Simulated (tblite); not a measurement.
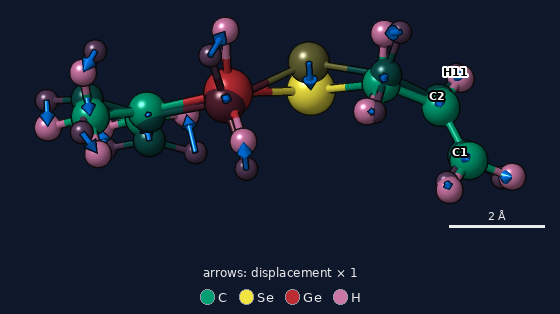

This is a relaxation of C$_{6}$H$_{12}$GeSe. The starting structure is drawn faded, the final one solid; blue arrows show the displacements, at their true length. The two geometries are superimposed by the best rigid fit.

Style: ball-and-stick. Shown from a free direction.

The calculation used GFN2-xTB geometry optimisation, gas phase (tblite 0.8.0). 

### What happened in the run?

After 149 geometry steps the energy has fallen by 0.400 eV. An H atom moves most after the best rigid fit: 0.90 Å. By element the largest moves are H 0.90 Å, Se 0.72 Å, C 0.50 Å, Ge 0.26 Å. Among the contacts that change: C–Se 1.958 → 2.006 Å, C–Ge 1.927 → 1.970 Å, C–H 1.131 → 1.090 Å, Ge–H 1.560 → 1.524 Å. Among the angles between lasting bonds that change: H–Ge–H 113.7° → 103.3°, C–Se–Ge 105.6° → 96.2°, Se–C–H 113.5° → 106.0°. Among other motions, groups turn about C–Ge by about 45°. Cost: 1.2 s on 1 thread of Arm Neoverse V2, with other jobs on the host.
